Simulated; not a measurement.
**Geometry relaxation of CH$_{6}$AlN (part 1 of 2)**

System: CH$_{6}$AlN.
Method: RKS PBE-D4/6-31G*.

The input holds or restrains some coordinates. It belongs to a series of runs on one base structure; here: pulled along the bonds that form and break, towards end B. Figures and captions count atoms from 1; the log counts them from 0 in places.

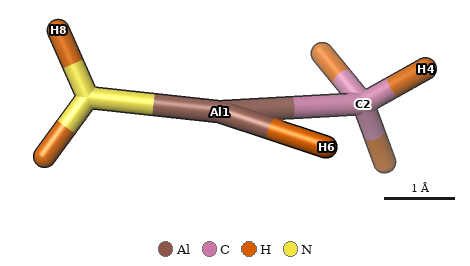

**Figure 1.** The structure as given in the input (stick view, seen at a tilt; atoms are numbered from 1 in the order of the input). Sticks mark near contacts. Bond lengths as drawn: Al–C 2.17 Å, Al–H 1.76 Å, Al–N 1.92 Å, C–H 1.11 Å and H–N 1.06 Å.

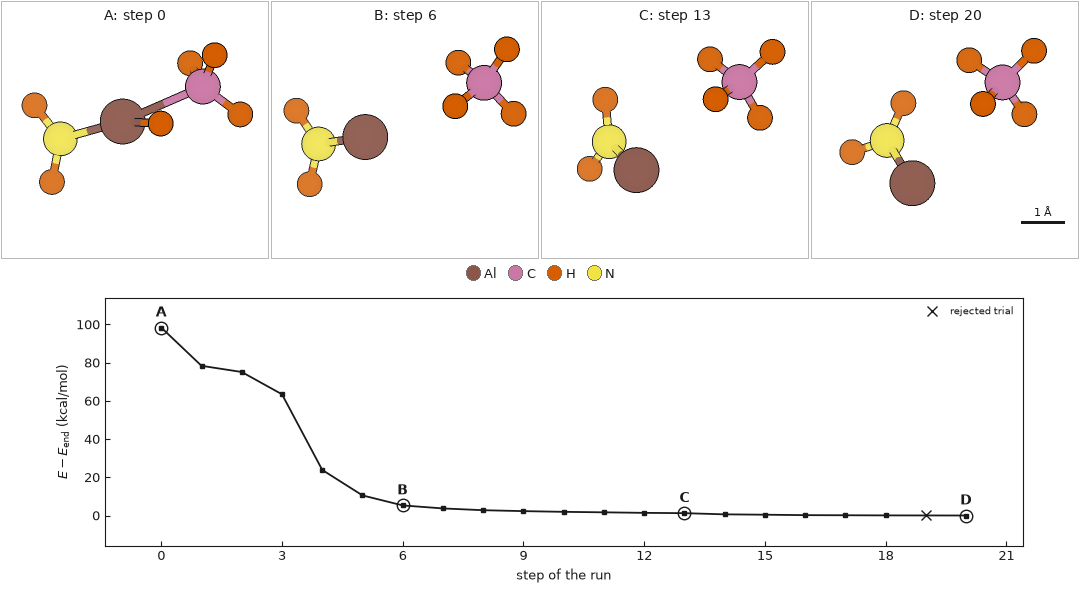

**Figure 2.** Frames of the restrained relaxation (ball-and-stick view, seen at a tilt) above the curves, on which the letters mark them (the first geometry is step 0 here and step 1 in the log).

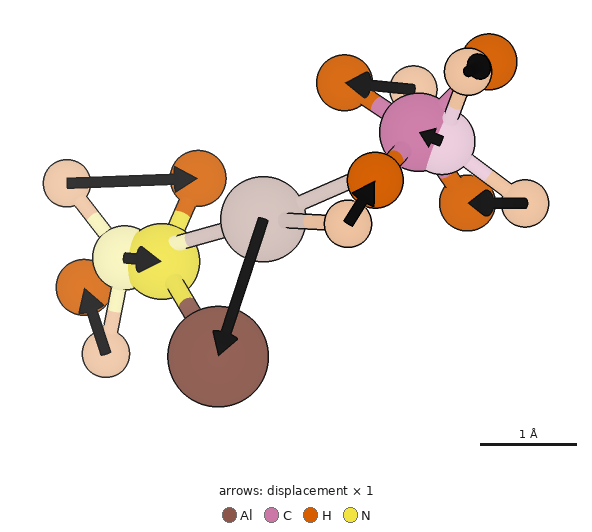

**Figure 3.** Start (faint) and end (solid) with the displacements as black arrows, at true length (ball-and-stick view, seen at a tilt). The two geometries are laid on each other by the best rigid fit. Al1 moves most after the best rigid fit: 1.56 Å. By element the largest moves are Al 1.56 Å, H 1.38 Å, N 0.42 Å, C 0.26 Å. Among the contacts that change: Al1–C2 2.170 → 3.174 Å, Al1–H6 1.760 → 2.761 Å, C2–H6 1.526 → 1.106 Å, Al1–N7 1.920 → 1.829 Å. New bonds form: C2–H6 (1.53 → 1.11 Å). Bonds break: Al1–C2 (2.17 → 3.17 Å), Al1–H6 (1.76 → 2.76 Å). Among the angles that change: H8–N7–H9 120.0° → 108.6°, Al1–N7–H8 120.0° → 129.0°, Al1–N7–H9 120.0° → 122.4°. The energy falls by 98.4 kcal/mol in 20 geometry steps. The largest force component goes from 3.6 to 0.16 eV/Å. The line search rejected the trial step at point 19 (counted from 0) and went back. (Atoms are counted from 1 in the order of the input.)

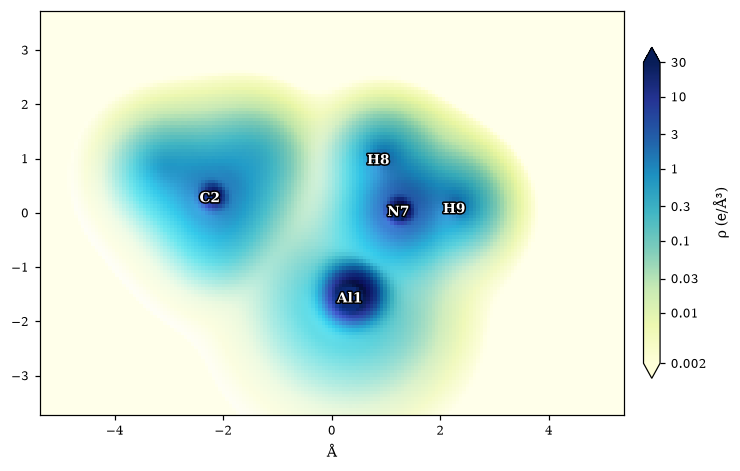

**Figure 4.** Total electron density on the plane of atoms Al1, N7 and H9. The section cuts through Al, C, N and H sites. C2···Al1 (3.17 Å): ρ is about 0.06 e/Å³ halfway. Al–N (1.83 Å): ρ is about 0.73 e/Å³ halfway. N–H (1.02 Å): ρ at the midpoint is about 2.7 e/Å³, with its minimum of 2.1 e/Å³ about 0.8 Å from N.

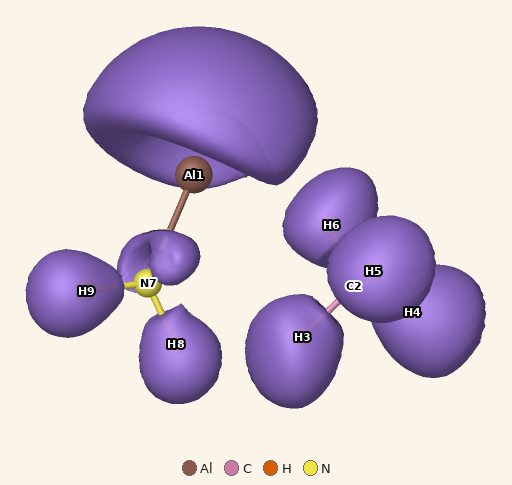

**Figure 5.** Isosurface of the ELF at 0.85 (purple), seen at a tilt. Core shells and regions of very low density are left out. Values along the shortest contacts: C2···Al1 (3.17 Å): the ELF is only about 0.05 between them. Al–N (1.83 Å): the ELF peaks at about 0.90 in the valence shell of N, 0.7 Å from its nucleus, and is about 0.60 at the midpoint.

The input and output of the run follow.

## The input
```yaml
crystal:
  periodic: [false, false, false]
  atoms:
    - { symbol: Al, position_ang: [0.0, 0.0, 0.0] }
    - { symbol: C, position_ang: [1.4047, 0.0, 1.654] }
    - { symbol: H, position_ang: [0.4051, -0.3092, 2.0245] }
    - { symbol: H, position_ang: [2.1723, -0.7111, 2.0245] }
    - { symbol: H, position_ang: [1.6368, 1.0203, 2.0245] }
    - { symbol: H, position_ang: [1.7519, 0.0, 0.1685] }
    - { symbol: "N", position_ang: [-1.6627, 0.0, -0.96] }
    - { symbol: H, position_ang: [-2.3316, -0.8164, -0.8614] }
    - { symbol: H, position_ang: [-1.9118, 0.8164, -1.5886] }
basis:
  gaussian: { orbitals: "6-31G*" }
hamiltonian:
  xc: pbe
  dispersion: d4
relax:
  f_tol: 0.15
  max_steps: 25
  restrain:
    - { distance: [1, 5], at: 1.11, k: 30.0 }
    - { distance: [0, 1], at: 3.17, k: 30.0 }
    - { distance: [0, 5], at: 2.76, k: 30.0 }
output:
  orbitals: {}
```

Launched with:
```bash
dft run input.yaml --threads 1 --pin off --max-ram 2048MiB --backend cpu --events-out ev --progress --plain --runs-dir out
```

## Log
```
The last accepted step is kept in [file] (removed where the run ends without a failure and the disk answers)
Engine: dft, aarch64-unknown-linux-gnu
Functional definition: PBE
  parameter kappa = 0.804
  parameter beta = 0.06672455060314922
  exchange = pbe_x(kappa = kappa, mu = beta*pi^2/3)
  correlation = pbe_c(beta = beta)
823 factors; their error is unknown
mean field evaluation 1: about -9194.3845 eV, gradient 8.2e1 eV
mean field evaluation 2: about -9125.2363 eV, gradient 1.5e2 eV
mean field evaluation 4: about -9207.5846 eV, gradient 2.5e1 eV
mean field evaluation 8: about -9209.8141 eV, gradient 1.1e0 eV
mean field evaluation 16: about -9209.7847 eV, gradient 2.9e-3 eV
mean field -9209.78471053 eV, -338.4533454956 hartree, gradient 1.2e-5 eV, S^2 0.000000; 0 other end points of the search recorded, 0 dependent functions left out
the calculation of the forces begins
reference -9209.78475008 eV, -338.4533469490 hartree; 16, 16 occupied and 45, 45 virtual orbitals, 823 factors
relax step   1: F+E_penalty+E_count = -9209.89454816 eV  Δ(F+E_penalty+E_count) = +0.000e0 eV  max|allowed force component| = 3.626e0 eV/Å  E_restraint = 32.59051898 eV  max|allowed force component, restraints' pulls added| = 5.151e1 eV/Å  Δτ_max = 0.0000 Å  (35 SCF iters, accepted)
  distance C 1 - H 5 = 1.5255 Å
  distance Al 0 - C 1 = 2.1700 Å
  distance Al 0 - H 5 = 1.7600 Å
these checks for a lower state are left out or cut short: starts, cluster_reference, orbital_swaps, neighbouring_geometries, increment
823 factors; their error is unknown
mean field evaluation 32: about -9210.6342 eV, gradient 8.6e-6 eV
mean field -9210.63418236 eV, -338.4845630097 hartree, gradient 8.6e-6 eV, S^2 0.000000; 0 other end points of the search recorded, 0 dependent functions left out
[... from here on the field's lines of each further geometry are left out, up to the last ...]
relax step   2: F+E_penalty+E_count = -9210.76246078 eV  Δ(F+E_penalty+E_count) = -8.679e-1 eV  max|allowed force component| = 4.200e0 eV/Å  E_restraint = 18.10991237 eV  max|allowed force component, restraints' pulls added| = 3.661e1 eV/Å  Δτ_max = 0.1943 Å  (35 SCF iters, accepted)
relax step   3: F+E_penalty+E_count = -9210.90304712 eV  Δ(F+E_penalty+E_count) = -1.406e-1 eV  max|allowed force component| = 6.377e0 eV/Å  E_restraint = 7.42967171 eV  max|allowed force component, restraints' pulls added| = 1.704e1 eV/Å  Δτ_max = 0.1949 Å  (36 SCF iters, accepted)
relax step   4: F+E_penalty+E_count = -9211.40917421 eV  Δ(F+E_penalty+E_count) = -5.061e-1 eV  max|allowed force component| = 8.545e0 eV/Å  E_restraint = 1.58681882 eV  max|allowed force component, restraints' pulls added| = 6.556e0 eV/Å  Δτ_max = 0.1992 Å  (29 SCF iters, accepted)
relax step   5: F+E_penalty+E_count = -9213.12572282 eV  Δ(F+E_penalty+E_count) = -1.717e0 eV  max|allowed force component| = 2.581e0 eV/Å  E_restraint = 0.05056124 eV  max|allowed force component, restraints' pulls added| = 1.440e0 eV/Å  Δτ_max = 0.1968 Å  (28 SCF iters, accepted)
relax step   6: F+E_penalty+E_count = -9213.70455345 eV  Δ(F+E_penalty+E_count) = -5.788e-1 eV  max|allowed force component| = 1.170e0 eV/Å  E_restraint = 0.02468270 eV  max|allowed force component, restraints' pulls added| = 1.520e0 eV/Å  Δτ_max = 0.1999 Å  (28 SCF iters, accepted)
relax step   7: F+E_penalty+E_count = -9213.93181516 eV  Δ(F+E_penalty+E_count) = -2.273e-1 eV  max|allowed force component| = 4.884e-1 eV/Å  E_restraint = 0.01712711 eV  max|allowed force component, restraints' pulls added| = 7.018e-1 eV/Å  Δτ_max = 0.2000 Å  (26 SCF iters, accepted)
relax step   8: F+E_penalty+E_count = -9213.99997590 eV  Δ(F+E_penalty+E_count) = -6.816e-2 eV  max|allowed force component| = 5.298e-1 eV/Å  E_restraint = 0.00728933 eV  max|allowed force component, restraints' pulls added| = 5.298e-1 eV/Å  Δτ_max = 0.2000 Å  (26 SCF iters, accepted)
relax step   9: F+E_penalty+E_count = -9214.04023972 eV  Δ(F+E_penalty+E_count) = -4.026e-2 eV  max|allowed force component| = 4.135e-1 eV/Å  E_restraint = 0.00450523 eV  max|allowed force component, restraints' pulls added| = 1.575e-1 eV/Å  Δτ_max = 0.1997 Å  (27 SCF iters, accepted)
relax step  10: F+E_penalty+E_count = -9214.06112410 eV  Δ(F+E_penalty+E_count) = -2.088e-2 eV  max|allowed force component| = 5.508e-1 eV/Å  E_restraint = 0.01892652 eV  max|allowed force component, restraints' pulls added| = 8.124e-1 eV/Å  Δτ_max = 0.1950 Å  (26 SCF iters, accepted)
relax step  11: F+E_penalty+E_count = -9214.07729655 eV  Δ(F+E_penalty+E_count) = -1.617e-2 eV  max|allowed force component| = 4.711e-1 eV/Å  E_restraint = 0.00367248 eV  max|allowed force component, restraints' pulls added| = 2.267e-1 eV/Å  Δτ_max = 0.1873 Å  (27 SCF iters, accepted)
relax step  12: F+E_penalty+E_count = -9214.08841832 eV  Δ(F+E_penalty+E_count) = -1.112e-2 eV  max|allowed force component| = 3.650e-1 eV/Å  E_restraint = 0.00221383 eV  max|allowed force component, restraints' pulls added| = 2.954e-1 eV/Å  Δτ_max = 0.0928 Å  (27 SCF iters, accepted)
relax step  13: F+E_penalty+E_count = -9214.10051101 eV  Δ(F+E_penalty+E_count) = -1.209e-2 eV  max|allowed force component| = 2.942e-1 eV/Å  E_restraint = 0.00165638 eV  max|allowed force component, restraints' pulls added| = 2.167e-1 eV/Å  Δτ_max = 0.1579 Å  (27 SCF iters, accepted)
relax step  14: F+E_penalty+E_count = -9214.10741186 eV  Δ(F+E_penalty+E_count) = -6.901e-3 eV  max|allowed force component| = 5.300e-1 eV/Å  E_restraint = 0.00457592 eV  max|allowed force component, restraints' pulls added| = 5.300e-1 eV/Å  Δτ_max = 0.1950 Å  (28 SCF iters, accepted)
relax step  15: F+E_penalty+E_count = -9214.13437060 eV  Δ(F+E_penalty+E_count) = -2.696e-2 eV  max|allowed force component| = 2.506e-1 eV/Å  E_restraint = 0.00111952 eV  max|allowed force component, restraints' pulls added| = 2.204e-1 eV/Å  Δτ_max = 0.1998 Å  (31 SCF iters, accepted)
relax step  16: F+E_penalty+E_count = -9214.14240760 eV  Δ(F+E_penalty+E_count) = -8.037e-3 eV  max|allowed force component| = 4.326e-1 eV/Å  E_restraint = 0.00233167 eV  max|allowed force component, restraints' pulls added| = 4.326e-1 eV/Å  Δτ_max = 0.1950 Å  (28 SCF iters, accepted)
relax step  17: F+E_penalty+E_count = -9214.15244824 eV  Δ(F+E_penalty+E_count) = -1.004e-2 eV  max|allowed force component| = 2.977e-1 eV/Å  E_restraint = 0.00090038 eV  max|allowed force component, restraints' pulls added| = 2.977e-1 eV/Å  Δτ_max = 0.1356 Å  (28 SCF iters, accepted)
relax step  18: F+E_penalty+E_count = -9214.15497912 eV  Δ(F+E_penalty+E_count) = -2.531e-3 eV  max|allowed force component| = 1.786e-1 eV/Å  E_restraint = 0.00074260 eV  max|allowed force component, restraints' pulls added| = 1.786e-1 eV/Å  Δτ_max = 0.0606 Å  (28 SCF iters, accepted)
relax step  19: F+E_penalty+E_count = -9214.15802661 eV  Δ(F+E_penalty+E_count) = -3.047e-3 eV  max|allowed force component| = 1.635e-1 eV/Å  E_restraint = 0.00069586 eV  max|allowed force component, restraints' pulls added| = 1.635e-1 eV/Å  Δτ_max = 0.0988 Å  (27 SCF iters, accepted)
relax step  20: F+E_penalty+E_count = -9214.13969085 eV  Δ(F+E_penalty+E_count) = +1.834e-2 eV  max|allowed force component| = 7.632e-1 eV/Å  E_restraint = 0.00035008 eV  max|allowed force component, restraints' pulls added| = 7.632e-1 eV/Å  Δτ_max = 0.1951 Å  (26 SCF iters, rejected (line search))
the calculation of the forces begins
reference -9214.01530405 eV, -338.6088169400 hartree; 16, 16 occupied and 45, 45 virtual orbitals, 823 factors
relax step  21: F+E_penalty+E_count = -9214.16065389 eV  Δ(F+E_penalty+E_count) = -2.627e-3 eV  max|allowed force component| = 1.567e-1 eV/Å  E_restraint = 0.00061211 eV  max|allowed force component, restraints' pulls added| = 6.404e-2 eV/Å  Δτ_max = 0.0756 Å  (26 SCF iters, accepted)
  distance C 1 - H 5 = 1.1057 Å
  distance Al 0 - C 1 = 3.1745 Å
  distance Al 0 - H 5 = 2.7614 Å
823 factors; their error is unknown
mean field -9214.01527044 eV, -338.6088157047 hartree, gradient 9.5e-6 eV, S^2 0.000000; 1 other end points of the search recorded, 0 dependent functions left out
the calculation of the forces begins
reference -9214.01530405 eV, -338.6088169400 hartree; 16, 16 occupied and 45, 45 virtual orbitals, 823 factors
Total energy: -9214.16068751 eV, -338.6141596835 hartree
Atom 0 at     0.261301     0.604264    -1.382845 Å, force    -0.075721     0.042338    -0.156653 eV/Å
Atom 1 at     1.283102    -0.151040     1.526234 Å, force     0.139674    -0.070282     0.041343 eV/Å
Atom 2 at     0.334269    -0.704775     1.503596 Å, force    -0.036978    -0.038128    -0.004591 eV/Å
Atom 3 at     1.855261    -0.451063     2.418878 Å, force     0.001437     0.008093    -0.006989 eV/Å
Atom 4 at     1.089844     0.930886     1.568278 Å, force    -0.012529     0.042254     0.011396 eV/Å
Atom 5 at     1.877142    -0.388396     0.624414 Å, force    -0.028119     0.004539     0.116135 eV/Å
Atom 6 at    -1.378257     0.146541    -0.715189 Å, force    -0.004042     0.008935    -0.064043 eV/Å
Atom 7 at    -1.631174    -0.134055     0.235002 Å, force    -0.004212     0.000709     0.048444 eV/Å
Atom 8 at    -2.226789     0.147638    -1.292368 Å, force     0.020491     0.001543     0.014958 eV/Å
Dipole moment:    -0.276436    -0.129684     0.285741 e Å
```

## Trajectory as extended XYZ (Å, eV, eV/Å), 21 frames, from step=1 to step=21
```
9
Properties=species:S:1:pos:R:3:forces:R:3 step=1 energy=-9209.89455
Al    0.0000    0.0000    0.0000   -2.2252   0.3172  -3.2266
C     1.4047    0.0000    1.6540    3.6255   0.2653  -0.1279
H     0.4051   -0.3092    2.0245   -0.5108  -0.2914  -0.5041
H     2.1723   -0.7111    2.0245   -0.1923  -0.0696   0.4593
H     1.6368    1.0203    2.0245   -0.1715   0.0012  -0.0274
H     1.7519    0.0000    0.1685   -1.1688  -0.0344   2.5139
N    -1.6627    0.0000   -0.9600    0.6722  -0.3581   0.6557
H    -2.3316   -0.8164   -0.8614    0.2163   1.3653  -0.4658
H    -1.9118    0.8164   -1.5886   -0.2453  -1.1955   0.7228
```

Timing: the PBE-D4/6-31G* relaxation behind this (9 atoms in its input) took 41 s on one thread of Arm Neoverse V1, with a peak memory of 0.13 GiB. The host was shared, so the time is rough. The program was a development build.
